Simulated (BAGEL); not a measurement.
**B3LYP/6-31G(d) (density fitting with qzvpp-jkfit, spherical functions) run of CH4AlNO (SMILES C1[NH][AlH][O]1)**

Aim: the energy change on altering one bond length of CH4AlNO at B3LYP/6-31G* (density fitting with qzvpp-jkfit, spherical functions), from 2 runs. 

The results are computed with BAGEL 1.2.2.

30 further runs of the same task are left out: 30 set aside as unsound or not needed.

### Step 1. The structure to begin with

CH4AlNO has 8 atoms, charge 0, and is taken as a singlet. SMILES: `C1[NH][AlH][O]1`. Geometry: relaxed at PBE0-D4/def2-TZVP.

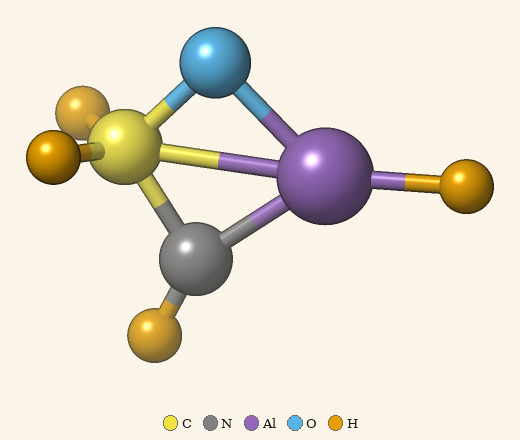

Viewed from a chosen angle; carbon yellow, nitrogen grey, aluminium purple, oxygen blue, hydrogen amber.

### Step 2. The energy at B3LYP/6-31G(d) (density fitting with qzvpp-jkfit, spherical functions)

input.json reads:

```json
{ "bagel": [

{
  "title": "molecule",
  "basis": "6-31gs.json",
  "df_basis": "qzvpp-jkfit",
  "angstrom": true,
  "geometry": [
    { "atom": "C", "xyz": [      -0.254000,       0.762000,      -0.440000 ] },
    { "atom": "N", "xyz": [       0.576900,       0.253100,       0.654700 ] },
    { "atom": "Al", "xyz": [       0.036100,      -1.359500,       0.209100 ] },
    { "atom": "O", "xyz": [      -0.820500,      -0.429100,      -0.975000 ] },
    { "atom": "H", "xyz": [       0.332400,       1.276900,      -1.213500 ] },
    { "atom": "H", "xyz": [      -1.052500,       1.431000,      -0.090700 ] },
    { "atom": "H", "xyz": [       1.107700,       0.887000,       1.221500 ] },
    { "atom": "H", "xyz": [       0.166000,      -2.878600,       0.578000 ] }
  ]
},

{
  "title": "ks",
  "xc_func": "b3lyp"
},

{
  "title": "print",
  "file": "orbitals.molden",
  "orbitals": true
}

]}
```

The basis set 6-31G* is read from a file made from the Basis Set Exchange's data (not shown).

Command:

```bash
$ BAGEL_NUM_THREADS=1 BAGEL input.json > input.out
```

Log:

```text
* using 1 threads per process

  ===============================================================
  ===============================================================

  *** Geometry ***

  { "atom" : "C", "xyz" : [     -0.479990,      1.439971,     -0.831479 ] },
  { "atom" : "N", "xyz" : [      1.090183,      0.478290,      1.237204 ] },
  { "atom" : "Al", "xyz" : [      0.068219,     -2.569083,      0.395142 ] },
  { "atom" : "O", "xyz" : [     -1.550520,     -0.810881,     -1.842483 ] },
  { "atom" : "H", "xyz" : [      0.628145,      2.412991,     -2.293183 ] },
  { "atom" : "H", "xyz" : [     -1.988937,      2.704198,     -0.171398 ] },
  { "atom" : "H", "xyz" : [      2.093250,      1.676187,      2.308300 ] },
  { "atom" : "H", "xyz" : [      0.313695,     -5.439766,      1.092262 ] },

  Number of auxiliary basis functions:      429

  Since a DF basis is specified, we compute 2- and 3-index integrals:
    o Being stored without compression. Storage requirement is 0.016 GB

  Number of basis functions:       68
  Number of electrons      :       38

    * METHOD: MOLECULE                             0.23

  *** Kohn-Sham DFT ***

    * Removing 15018 points whose weight is below 1.00e-10
    * Grid points: 104230

  === Nuclear Repulsion ===
   159.5581368201

       - DIIS with orbital gradients will be used.

  === KS iteration (b3lyp / 6-31gs.json) ===
      0       -388.35143354          0.14661373           0.56
      1       -379.90229642          0.12507715           0.39
      2       -392.39890921          0.16982752           0.39
      3       -405.62104617          0.11001321           0.41
      4       -407.71044804          0.09995569           0.40
      5       -407.58913108          0.09597523           0.40
      6       -410.33793543          0.08111123           0.40
      7       -404.74137681          0.12207924           0.40
      8       -412.56471861          0.03423731           0.39
      9       -412.80122170          0.02159905           0.40
     10       -412.94140281          0.00185261           0.39
     11       -412.94230566          0.00092117           0.39
     12       -412.94246888          0.00050959           0.39
     13       -412.94254548          0.00006690           0.40
     14       -412.94254711          0.00001110           0.40
     15       -412.94254714          0.00000660           0.40
     16       -412.94254715          0.00000364           0.40
     17       -412.94254715          0.00000036           0.39
     18       -412.94254715          0.00000022           0.38
     19       -412.94254715          0.00000005           0.38
     20       -412.94254715          0.00000001           0.37
    * SCF iteration converged.

    * Permanent dipole moment:
           (   -0.490304,    -0.124222,    -0.587034) a.u.

    * METHOD: KS                                   9.15

    * METHOD: PRINT                                0.02

  ===============================================================
```

Wall time 9.9 s (1 thread of AMD EPYC 7R43 (Zen 3), shared host); peak memory 0.35 GiB.

### Step 3. The distorted shape at the same level

input.json reads:

```json
{ "bagel" : [

{
  "title" : "molecule",
  "basis" : "6-31gs.json",
  "df_basis" : "qzvpp-jkfit",
  "angstrom" : true,
  "geometry" : [
    { "atom" : "C", "xyz" : [      -0.357916,       1.977233,      -0.735109 ] },
    { "atom" : "N", "xyz" : [       0.472984,       1.468333,       0.359591 ] },
    { "atom" : "Al", "xyz" : [      -0.067816,      -0.144267,      -0.086009 ] },
    { "atom" : "O", "xyz" : [      -0.924416,       0.786133,      -1.270109 ] },
    { "atom" : "H", "xyz" : [       0.228484,       2.492133,      -1.508609 ] },
    { "atom" : "H", "xyz" : [      -1.156416,       2.646233,      -0.385809 ] },
    { "atom" : "H", "xyz" : [       1.003784,       2.102233,       0.926391 ] },
    { "atom" : "H", "xyz" : [       0.166000,      -2.878600,       0.578000 ] }
  ]
},

{
  "title" : "ks",
  "xc_func" : "b3lyp",
  "charge" : 0
},

{
  "title" : "print",
  "file" : "orbitals.molden",
  "orbitals" : true
}

]}
```

The basis set 6-31G* is read from a file made from the Basis Set Exchange's data (not shown).

Command:

```bash
$ BAGEL_NUM_THREADS=1 BAGEL input.json > input.out
```

Log:

```text
* using 1 threads per process

  ===============================================================
  ===============================================================

  *** Geometry ***

  { "atom" : "C", "xyz" : [     -0.676363,      3.736429,     -1.389155 ] },
  { "atom" : "N", "xyz" : [      0.893810,      2.774747,      0.679529 ] },
  { "atom" : "Al", "xyz" : [     -0.128154,     -0.272625,     -0.162533 ] },
  { "atom" : "O", "xyz" : [     -1.746893,      1.485576,     -2.400158 ] },
  { "atom" : "H", "xyz" : [      0.431772,      4.709449,     -2.850858 ] },
  { "atom" : "H", "xyz" : [     -2.185310,      5.000656,     -0.729073 ] },
  { "atom" : "H", "xyz" : [      1.896877,      3.972645,      1.750625 ] },
  { "atom" : "H", "xyz" : [      0.313695,     -5.439766,      1.092262 ] },

  Number of auxiliary basis functions:      429

  Since a DF basis is specified, we compute 2- and 3-index integrals:
    o Being stored without compression. Storage requirement is 0.016 GB

  Number of basis functions:       68
  Number of electrons      :       38

    * METHOD: MOLECULE                             0.23

  *** Kohn-Sham DFT ***

    * Removing 14371 points whose weight is below 1.00e-10
    * Grid points: 104877

  === Nuclear Repulsion ===
   156.6135802756

       - DIIS with orbital gradients will be used.

  === KS iteration (b3lyp / 6-31gs.json) ===
      0       -388.48534045          0.14644143           0.57
      1       -380.51905441          0.12164672           0.40
      2       -392.83797840          0.16747345           0.40
      3       -405.70168391          0.11169054           0.39
      4       -407.45419538          0.10286140           0.40
      5       -407.38264387          0.09992131           0.42
      6       -409.56791450          0.08119503           0.42
      7       -405.12589532          0.12090968           0.40
      8       -412.40852308          0.03469531           0.44
      9       -412.47418301          0.02494944           0.42
     10       -412.78329756          0.00749784           0.41
     11       -412.82752703          0.00275906           0.43
     12       -412.83165074          0.00147551           0.40
     13       -412.83227126          0.00032065           0.39
     14       -412.83229713          0.00014941           0.39
     15       -412.83231175          0.00004951           0.40
     16       -412.83231239          0.00003033           0.41
     17       -412.83231269          0.00000515           0.41
     18       -412.83231270          0.00000077           0.40
     19       -412.83231270          0.00000051           0.39
     20       -412.83231270          0.00000019           0.40
     21       -412.83231270          0.00000006           0.39
     22       -412.83231270          0.00000003           0.41
     23       -412.83231270          0.00000001           0.40
    * SCF iteration converged.

    * Permanent dipole moment:
           (   -0.427911,    -0.911296,    -0.402019) a.u.

    * METHOD: KS                                  10.66

    * METHOD: PRINT                                0.02

  ===============================================================
```

Run time: 12 s. Hardware: 1 thread of AMD EPYC 7R43 (Zen 3), shared host; peak memory 0.35 GiB.

### Step 4. Outcome

Level: B3LYP/6-31G* (density fitting with qzvpp-jkfit, spherical functions).

| quantity | value |
| --- | --- |
| first shape: total energy | -412.94255 Eh |
| first shape: dipole moment | 1.97 D |
| first shape: HOMO energy | -6.35 eV |
| first shape: LUMO energy | -0.34 eV |
| first shape: HOMO–LUMO gap | 6.01 eV |
| distorted shape: total energy | -412.83231 Eh |
| distorted shape: dipole moment | 2.76 D |
| distorted shape: HOMO energy | -6.87 eV |
| distorted shape: LUMO energy | -3.15 eV |
| distorted shape: HOMO–LUMO gap | 3.72 eV |
| energy change with the Al3–H8 bond stretched from 1.569 to 2.824 Å | 3.000 eV |

In words: With the Al3–H8 bond stretched from 1.569 to 2.824 Å the energy rises by 3.00 eV (69 kcal/mol). The first shape isn't relaxed at this level, so the change isn't measured from a minimum.
